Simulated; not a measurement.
Nudged elastic band, with input and output: CH$_{8}$OSi$_{2}$Zn (part 2 of 2)

The same run, continued: CH$_{8}$OSi$_{2}$Zn; RKS B3LYP-D4/def2-SVP. The run did not end well. One setting was made poor on purpose. It belongs to a series of runs on one base structure; here: band between the two ends.

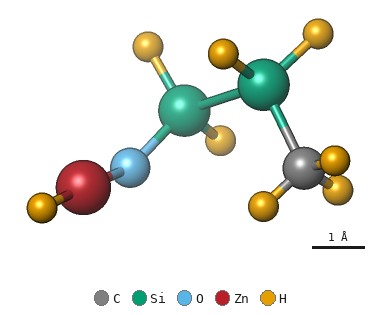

**Figure 1.** The structure as given in the input (ball-and-stick view, seen at a tilt). Sticks mark near contacts.

### The last band as extended XYZ, continued
```
13
Properties=species:S:1:pos:R:3:forces:R:3 image=2 energy=-67379.61524
C    -1.9058    0.2269    1.0221    0.0278  -0.0657   0.0155
Si   -0.0596   -0.1127    1.2940   -0.0379  -0.0064   0.0090
Si    0.8664   -1.1568   -0.6040    0.0119   0.0481  -0.0026
O     0.7884   -0.0696   -1.8467    0.0100   0.0177  -0.0369
Zn    1.6564    1.3563   -2.4575   -0.0179  -0.0286   0.0136
H    -2.4598   -0.7233    0.9495   -0.0063   0.0213  -0.0097
H    -2.3376    0.8123    1.8490    0.0034   0.0127  -0.0021
H    -2.0603    0.7806    0.0829    0.0051   0.0161  -0.0109
H     0.1373   -0.9207    2.5391   -0.0117  -0.0048   0.0118
H     0.6474    1.1952    1.5074    0.0206  -0.0288  -0.0287
H     0.1048   -2.3958   -0.9610   -0.0205   0.0108   0.0269
H     2.2784   -1.5890   -0.3286    0.0212  -0.0140   0.0239
H     2.3645    2.5615   -3.0315   -0.0056   0.0217  -0.0097
13
Properties=species:S:1:pos:R:3:forces:R:3 image=3 energy=-67379.57711
C    -1.9673    0.1797    1.1209    0.0462  -0.0371  -0.0144
Si   -0.0862   -0.0365    1.2072   -0.0091  -0.0398   0.0319
Si    0.7746   -1.1052   -0.7107   -0.0816   0.0643   0.0190
O     0.6667   -0.0294   -1.9711    0.1965   0.0253   0.0568
Zn    1.8344    1.2626   -2.3946   -0.1338  -0.0547  -0.0615
H    -2.4733   -0.7993    1.1133    0.0068   0.0118  -0.0057
H    -2.3423    0.7534    1.9830   -0.0036   0.0098   0.0025
H    -2.2467    0.7141    0.1999   -0.0179   0.0150  -0.0203
H     0.2895   -0.7699    2.4580   -0.0162  -0.0051   0.0168
H     0.5515    1.3207    1.2947    0.0240  -0.0194  -0.0206
H     0.0166   -2.3602   -1.0146   -0.0033   0.0288  -0.0127
H     2.2018   -1.5125   -0.4581   -0.0071  -0.0252   0.0118
H     2.8011    2.3476   -2.8131   -0.0009   0.0264  -0.0035
13
Properties=species:S:1:pos:R:3:forces:R:3 image=4 energy=-67379.61097
C    -1.8924    0.2727    1.0374   -0.0477  -0.0814  -0.0311
Si   -0.0711   -0.1577    1.3256    0.1109  -0.0462   0.0666
Si    0.9050   -1.1479   -0.5777   -0.1912   0.1843   0.0771
O     0.8326   -0.0234   -1.7848    0.0040  -0.0930  -0.0490
Zn    1.6289    1.3567   -2.5572    0.0380   0.0137  -0.0187
H    -2.4849   -0.6517    0.9362   -0.0091   0.0287  -0.0199
H    -2.3120    0.8546    1.8736    0.0314  -0.0003   0.0006
H    -2.0166    0.8559    0.1117    0.0180   0.0155  -0.0142
H     0.0514   -1.0646    2.5127   -0.0153   0.0358   0.0340
H     0.6824    1.1003    1.6472    0.0088  -0.0178  -0.0056
H     0.1128   -2.3647   -0.9499    0.0738  -0.0209  -0.0360
H     2.3115   -1.5868   -0.2864   -0.0061  -0.0303  -0.0133
H     2.2730    2.5217   -3.2739   -0.0153   0.0119   0.0094
13
Properties=species:S:1:pos:R:3:forces:R:3 image=5 energy=-67379.61493
C    -1.8748    0.2861    1.0879   -0.0238   0.0025   0.0038
Si   -0.1051   -0.2693    1.4701    0.0224  -0.0045  -0.0194
Si    0.9308   -0.9630   -0.5236   -0.0239   0.0236   0.0148
O     0.7586    0.2637   -1.6170   -0.0290  -0.0657   0.0567
Zn    1.5826    1.2762   -2.8127    0.0319   0.0383  -0.0320
H    -2.4886   -0.5689    0.7611    0.0077   0.0082  -0.0007
H    -2.3585    0.7407    1.9669   -0.0038  -0.0001  -0.0015
H    -1.8654    1.0266    0.2721    0.0071  -0.0011   0.0055
H    -0.1089   -1.3638    2.4932   -0.0035   0.0068   0.0028
H     0.6659    0.8776    2.0505   -0.0073  -0.0025   0.0022
H     0.2750   -2.2190   -1.0201    0.0211   0.0053  -0.0097
H     2.3750   -1.3037   -0.2810    0.0042  -0.0147  -0.0124
H     2.2338    2.1819   -3.8327   -0.0030   0.0037  -0.0103
13
Properties=species:S:1:pos:R:3:forces:R:3 image=6 energy=-67379.61780
C    -1.7977    0.3746    1.0707    0.0031  -0.0061  -0.0003
Si   -0.1352   -0.4064    1.5356    0.0025   0.0031  -0.0002
Si    1.0422   -0.8781   -0.4432   -0.0052  -0.0011  -0.0025
O     0.9502    0.4822   -1.3756    0.0018  -0.0024   0.0032
Zn    1.4124    1.2443   -2.9093   -0.0009  -0.0001  -0.0022
H    -2.4314   -0.3485    0.5328   -0.0014  -0.0018  -0.0014
H    -2.3497    0.7241    1.9573   -0.0019   0.0017   0.0045
H    -1.6242    1.2341    0.4040    0.0007   0.0042  -0.0035
H    -0.3468   -1.6419    2.3558   -0.0001  -0.0014   0.0002
H     0.6511    0.5527    2.3753   -0.0002   0.0020   0.0008
H     0.4201   -2.0609   -1.1333    0.0015   0.0019  -0.0010
H     2.4648   -1.2697   -0.1603   -0.0006   0.0002   0.0002
H     1.7647    1.9585   -4.1952    0.0006  -0.0002   0.0021
```

This output came from the following input.

### Input
```yaml
crystal:
  periodic: [false, false, false]
  atoms:
    - { symbol: C, position_ang: [-1.708131, 0.383813, 0.794101] }
    - { symbol: Si, position_ang: [0.024641, -0.198954, 1.299706] }
    - { symbol: Si, position_ang: [0.989233, -1.342769, -0.516288] }
    - { symbol: O, position_ang: [0.93526, -0.30002, -1.798263] }
    - { symbol: Zn, position_ang: [1.175956, 1.406727, -2.228036] }
    - { symbol: H, position_ang: [-2.39003, -0.474244, 0.679231] }
    - { symbol: H, position_ang: [-2.142978, 1.074002, 1.534294] }
    - { symbol: H, position_ang: [-1.661055, 0.903297, -0.177333] }
    - { symbol: H, position_ang: [-0.036345, -0.983243, 2.572536] }
    - { symbol: H, position_ang: [0.87398, 1.01182, 1.561277] }
    - { symbol: H, position_ang: [0.211216, -2.582118, -0.83253] }
    - { symbol: H, position_ang: [2.391255, -1.7743, -0.201186] }
    - { symbol: H, position_ang: [1.357498, 2.840991, -2.672908] }
basis:
  gaussian: { orbitals: def2-SVP }
hamiltonian:
  xc: b3lyp
  dispersion: d4
neb:
  order_check: false
  images: 5
  f_tol: 0.05
  max_iterations: 10
  final_atoms:
    - { symbol: C, position_ang: [-1.79769874, 0.37464931, 1.07074792] }
    - { symbol: Si, position_ang: [-0.13515268, -0.40636846, 1.53560787] }
    - { symbol: Si, position_ang: [1.04220808, -0.87813083, -0.44321429] }
    - { symbol: O, position_ang: [0.9501706, 0.48218061, -1.37562844] }
    - { symbol: Zn, position_ang: [1.41240734, 1.2442708, -2.9093191] }
    - { symbol: H, position_ang: [-2.43139883, -0.34850458, 0.5328097] }
    - { symbol: H, position_ang: [-2.34968649, 0.72407266, 1.95727012] }
    - { symbol: H, position_ang: [-1.62417205, 1.23407846, 0.40403568] }
    - { symbol: H, position_ang: [-0.34684767, -1.64184999, 2.35579855] }
    - { symbol: H, position_ang: [0.65111262, 0.55266589, 2.3752573] }
    - { symbol: H, position_ang: [0.42012331, -2.06093704, -1.13328902] }
    - { symbol: H, position_ang: [2.46475173, -1.26966125, -0.16025264] }
    - { symbol: H, position_ang: [1.76468278, 1.95853641, -4.19522265] }
  initial_path:
    images:
      - { positions_ang: [[-1.708131, 0.383813, 0.794101], [0.024641, -0.198954, 1.299706], [0.989233, -1.342769, -0.516288], [0.93526, -0.30002, -1.798263], [1.175956, 1.406727, -2.228036], [-2.39003, -0.474244, 0.679231], [-2.142978, 1.074002, 1.534294], [-1.661055, 0.903297, -0.177333], [-0.036345, -0.983243, 2.572536], [0.87398, 1.01182, 1.561277], [0.211216, -2.582118, -0.83253], [2.391255, -1.7743, -0.201186], [1.357498, 2.840991, -2.672908]] }
      - { positions_ang: [[-1.76453813, 0.29173633, 0.89046814], [-0.0130663, -0.14182526, 1.28996389], [0.91095584, -1.14736245, -0.56430666], [0.79024363, -0.06933606, -1.83396515], [1.37917003, 1.11592182, -2.53436763], [-2.38471712, -0.59274224, 0.73021777], [-2.21021551, 0.88714541, 1.70266325], [-1.81616343, 0.89943484, -0.02879926], [0.04892862, -0.98078533, 2.51095129], [0.74845947, 1.10214726, 1.58382139], [0.20718583, -2.41092619, -0.87521035], [2.34911375, -1.47412752, -0.29744747], [1.77514332, 2.4857214, -2.55938822]] }
      - { positions_ang: [[-1.82094526, 0.19965965, 0.98683529], [-0.0507736, -0.08469653, 1.28022178], [0.83267868, -0.9519559, -0.61232532], [0.64522725, 0.16134787, -1.8696673], [1.58238406, 0.82511665, -2.84069926], [-2.37940424, -0.71124047, 0.78120455], [-2.27745303, 0.70028882, 1.8710325], [-1.97127185, 0.89557269, 0.11973448], [0.13420224, -0.97832766, 2.44936658], [0.62293894, 1.19247452, 1.60636578], [0.20315566, -2.23973438, -0.9178907], [2.3069725, -1.17395504, -0.39370893], [2.19278864, 2.13045179, -2.44586844]] }
      - { positions_ang: [[-1.87735239, 0.10758298, 1.08320243], [-0.0884809, -0.02756779, 1.27047966], [0.75440152, -0.75654935, -0.66034397], [0.50021088, 0.39203181, -1.90536945], [1.78559809, 0.53431147, -3.14703089], [-2.37409136, -0.82973871, 0.83219132], [-2.34469054, 0.51343222, 2.03940176], [-2.12638028, 0.89171053, 0.26826822], [0.21947586, -0.97587, 2.38778187], [0.49741841, 1.28280177, 1.62891017], [0.19912549, -2.06854257, -0.96057106], [2.26483125, -0.87378256, -0.4899704], [2.61043397, 1.77518219, -2.33234866]] }
      - { positions_ang: [[-1.85080117, 0.19660509, 1.07905093], [-0.10403816, -0.15383468, 1.35885573], [0.85033704, -0.79707651, -0.58796741], [0.65019745, 0.42208141, -1.72878911], [1.66120117, 0.77096458, -3.06779363], [-2.39319385, -0.66932733, 0.73239745], [-2.34635586, 0.5836457, 2.01202454], [-1.95897754, 1.00583318, 0.31352404], [0.03070135, -1.19786333, 2.37712077], [0.54864981, 1.03942315, 1.87769255], [0.27279143, -2.06600739, -1.01814371], [2.33147141, -1.00574213, -0.38006448], [2.3285169, 1.83630026, -2.95330666]] }
      - { positions_ang: [[-1.82424995, 0.2856272, 1.07489942], [-0.11959542, -0.28010157, 1.4472318], [0.94627256, -0.83760367, -0.51559085], [0.80018403, 0.45213101, -1.55220878], [1.53680426, 1.00761769, -2.98855636], [-2.41229634, -0.50891595, 0.63260358], [-2.34802117, 0.65385918, 1.98464733], [-1.79157479, 1.11995582, 0.35877986], [-0.15807316, -1.41985666, 2.36645966], [0.59988122, 0.79604452, 2.12647492], [0.34645737, -2.06347221, -1.07571636], [2.39811157, -1.13770169, -0.27015856], [2.04659984, 1.89741834, -3.57426466]] }
      - { positions_ang: [[-1.79769874, 0.37464931, 1.07074792], [-0.13515268, -0.40636846, 1.53560787], [1.04220808, -0.87813083, -0.44321429], [0.9501706, 0.48218061, -1.37562844], [1.41240734, 1.2442708, -2.9093191], [-2.43139883, -0.34850458, 0.5328097], [-2.34968649, 0.72407266, 1.95727012], [-1.62417205, 1.23407846, 0.40403568], [-0.34684767, -1.64184999, 2.35579855], [0.65111262, 0.55266589, 2.3752573], [0.42012331, -2.06093704, -1.13328902], [2.46475173, -1.26966125, -0.16025264], [1.76468278, 1.95853641, -4.19522265]] }
```

Launch command:
```bash
dft run input.yaml --threads 2 --pin off --max-ram 3072MiB --backend cpu --events-out ev --progress --plain --runs-dir out
```

### Outcome

```tsv
quantity	value
outcome	not converged
highest image above the start (band not converged)	0.055 eV
highest image above the end	0.041 eV
hardware	2 threads of Arm Neoverse V1, 24 GiB of memory available, shared host
wall time	4.4 min (CPU time 8.6 min)
peak memory	0.38 GiB
```

### Diagnosis

The run did not converge: “NEB band did not converge after 10 iterations: max|band force component| = 1.91e-1 eV/Å (threshold 5.0e-2); raise `neb.max_iterations` in a new run, which can start from the last band evaluated (`neb.initial_path`, with `crystal.atoms` and `neb.final_atoms` set to its first and last images), add images, or start from endpoints closer to local minima …” Its last values aren't those of a finished run. A deliberately poor setting: few iterations.
